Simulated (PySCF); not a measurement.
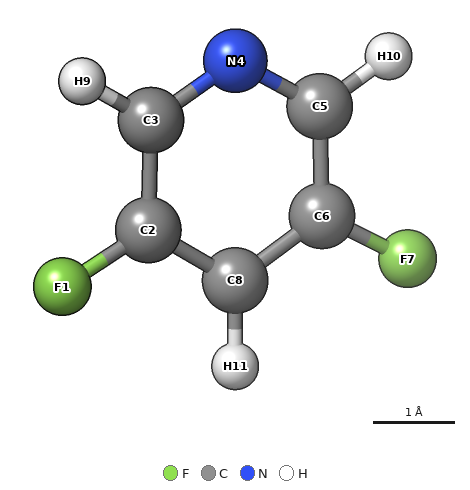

The input geometry (ball-and-stick view, seen at a tilt; atoms are numbered from 1 in the order of the input).

## Spin–spin coupling calculation, with input and output: C5H3F2N

The run: spin–spin coupling calculation of C5H3F2N (3,5-Difluoropyridine), SMILES Fc1cncc(F)c1. Method and program: B3LYP/6-31G* indirect spin-spin coupling, non-relativistic, gas phase (PySCF 2.14.0).

The geometry comes from this level: PBE0-D3(BJ)/def2-SVP. Figures and captions count atoms from 1; the log counts them from 0 in places.

## Input
```
{"job": {"kind": "j", "xc": "B3LYP", "basis": "6-31G*"}, "charge": 0, "multiplicity": 1}
F      2.524442     0.968657     0.227699
C      1.338445     0.379851     0.154739
C      1.240967    -1.003366     0.297173
N      0.073501    -1.630867     0.229107
C     -1.033495    -0.929143     0.021045
C     -1.002197     0.456438    -0.127344
F     -2.129095     1.122836    -0.335071
C      0.201179     1.145034    -0.062028
H      2.144774    -1.596303     0.470976
H     -1.988851    -1.461094    -0.035443
H      0.249143     2.228774    -0.176262
```

The first line tells a small driver script what to run in PySCF; the rest is the geometry in Å.

Machine: 1 CPU thread, shared host.

## Output
```
coarse grid: 10528 points
cycle   1  E = -446.7007179188  dE =  1.483e+00  |g| = 6.646e-01  |ddm| = 3.727e+00
cycle   2  E = -446.6026008871  dE =  9.812e-02  |g| = 1.006e+00  |ddm| = 1.452e+00
cycle   3  E = -446.7758552030  dE = -1.733e-01  |g| = 1.247e-01  |ddm| = 9.195e-01
cycle   4  E = -446.7789948535  dE = -3.140e-03  |g| = 5.507e-02  |ddm| = 1.534e-01
cycle   5  E = -446.7797098966  dE = -7.150e-04  |g| = 1.518e-02  |ddm| = 6.384e-02
cycle   6  E = -446.7797641196  dE = -5.422e-05  |g| = 4.150e-03  |ddm| = 1.892e-02
cycle   7  E = -446.7797676940  dE = -3.574e-06  |g| = 1.438e-03  |ddm| = 4.809e-03
final grid: 106360 points
cycle   8  E = -446.7388877708  dE = -1.519e-05  |g| = 7.584e-03  |ddm| = 2.474e-02
cycle   9  E = -446.7388703470  dE =  1.742e-05  |g| = 1.235e-02  |ddm| = 1.751e-02
cycle  10  E = -446.7388989844  dE = -2.864e-05  |g| = 7.010e-04  |ddm| = 1.163e-02
cycle  11  E = -446.7388990785  dE = -9.414e-08  |g| = 3.831e-04  |ddm| = 1.032e-03
cycle  12  E = -446.7388991135  dE = -3.502e-08  |g| = 6.935e-05  |ddm| = 3.872e-04
cycle  13  E = -446.7388991146  dE = -1.091e-09  |g| = 1.711e-05  |ddm| = 8.040e-05
cycle  14  E = -446.7388991147  dE = -5.980e-11  |g| = 6.571e-06  |ddm| = 1.857e-05
```

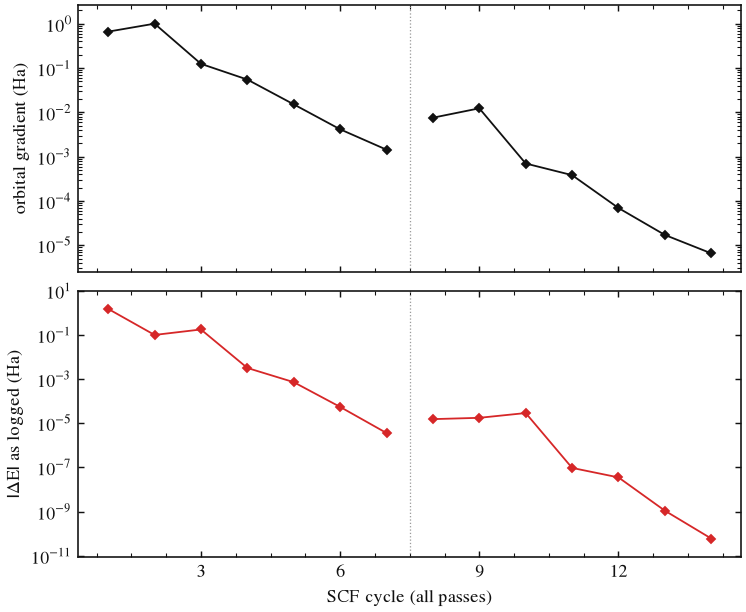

Convergence of the self-consistent field: orbital gradient and size of the energy change against the SCF cycle. The dotted line marks the change from a coarse to the final integration grid. The first 7 cycles use a coarse grid, the final grid takes over at cycle 8, and the field converges after 14 cycles in all.

```
converged SCF energy = -446.7388991147

Indirect spin-spin couplings (Hz)
  i      j    bonds     total        FC       PSO       DSO        SD
  0 F    1 C    1   -202.106  -194.194   -10.531     1.067     1.552
  0 F    2 C    2     19.383    29.403   -13.493    -0.070     3.543
  0 F    3 N    3      3.018     3.720    -1.178     0.148     0.328
  0 F    4 C    4      7.560     3.584    -0.776    -0.312     5.064
  0 F    5 C    3      0.722     2.595     0.590    -0.257    -2.205
  0 F    6 F    4      2.618    -3.166     8.176    -1.025    -1.367
  0 F    7 C    2     17.370    29.027   -15.259    -0.081     3.682
  0 F    8 H    3     -4.575    -1.664    -2.243    -0.020    -0.649
  0 F    9 H    5     -0.847     0.414     0.482    -1.448    -0.295
  0 F   10 H    3      3.678     7.673    -3.212    -0.045    -0.738
  1 C    2 C    1     86.480    91.869    -5.728     0.339         -
  1 C    3 N    2      3.267     2.985    -0.144    -0.005     0.431
  1 C    4 C    3      8.400     8.010     0.350     0.041         -
  1 C    5 C    2      3.340     3.237     0.018     0.085         -
  1 C    6 F    3      0.746     2.616     0.598    -0.257    -2.211
  1 C    7 C    1     92.091    97.487    -5.730     0.333         -
  1 C    8 H    2      1.728     2.671    -0.820    -0.123         -
  1 C    9 H    4     -2.738    -2.630     0.259    -0.368         -
  1 C   10 H    2     -5.673    -4.631    -0.901    -0.141         -
  2 C    3 N    1    -10.459   -14.725     4.939    -0.102    -0.572
  2 C    4 C    2     -7.157    -6.790    -0.332    -0.035         -
  2 C    5 C    3      8.438     8.046     0.350     0.042         -
  2 C    6 F    4      7.569     3.590    -0.784    -0.312     5.075
  2 C    7 C    2      1.113     0.967     0.138     0.008         -
  2 C    8 H    1    189.342   188.388    -0.164     1.119         -
  2 C    9 H    3     10.471    10.907     0.135    -0.572         -
  2 C   10 H    3      3.242     3.413     0.304    -0.475         -
  3 N    4 C    1    -10.460   -14.729     4.942    -0.102    -0.570
  3 N    5 C    2      3.243     2.960    -0.144    -0.005     0.432
  3 N    6 F    3      3.047     3.737    -1.172     0.148     0.334
  3 N    7 C    3     -2.909    -1.939    -0.009     0.005    -0.966
  3 N    8 H    2     -9.299   -10.381     0.991     0.116    -0.025
  3 N    9 H    2     -9.303   -10.386     0.991     0.117    -0.025
  3 N   10 H    4      0.281     0.243    -0.144     0.185    -0.003
  4 C    5 C    1     86.506    91.895    -5.728     0.339         -
  4 C    6 F    2     19.343    29.371   -13.510    -0.070     3.551
  4 C    7 C    2      1.134     0.988     0.139     0.007         -
  4 C    8 H    3     10.468    10.905     0.135    -0.572         -
  4 C    9 H    1    189.588   188.637    -0.167     1.119         -
  4 C   10 H    3      3.223     3.393     0.305    -0.475         -
  5 C    6 F    1   -201.886  -193.880   -10.595     1.068     1.522
  5 C    7 C    1     92.062    97.460    -5.732     0.334         -
  5 C    8 H    4     -2.743    -2.634     0.259    -0.367         -
  5 C    9 H    2      1.799     2.742    -0.819    -0.124         -
  5 C   10 H    2     -5.685    -4.641    -0.906    -0.139         -
  6 F    7 C    2     17.531    29.161   -15.237    -0.080     3.686
  6 F    8 H    5     -0.873     0.390     0.481    -1.450    -0.294
  6 F    9 H    3     -4.655    -1.743    -2.242    -0.023    -0.647
  6 F   10 H    3      3.769     7.770    -3.222    -0.038    -0.741
  7 C    8 H    3      3.984     4.166     0.304    -0.486         -
  7 C    9 H    3      3.978     4.160     0.304    -0.486         -
  7 C   10 H    1    170.530   169.362     0.042     1.126         -
  8 H    9 H    4     -1.814    -0.976     1.084    -1.922         -
  8 H   10 H    4      1.381     2.166     1.152    -1.937         -
  9 H   10 H    4      1.359     2.144     1.151    -1.936         -
```

## Results in brief

- outcome: converged
- total energy: −446.738899 hartree
- HOMO: −7.10 eV
- LUMO: −1.03 eV
- dipole moment: 1.09 D
- wall time: 17 s
- peak memory: 1.1 GiB
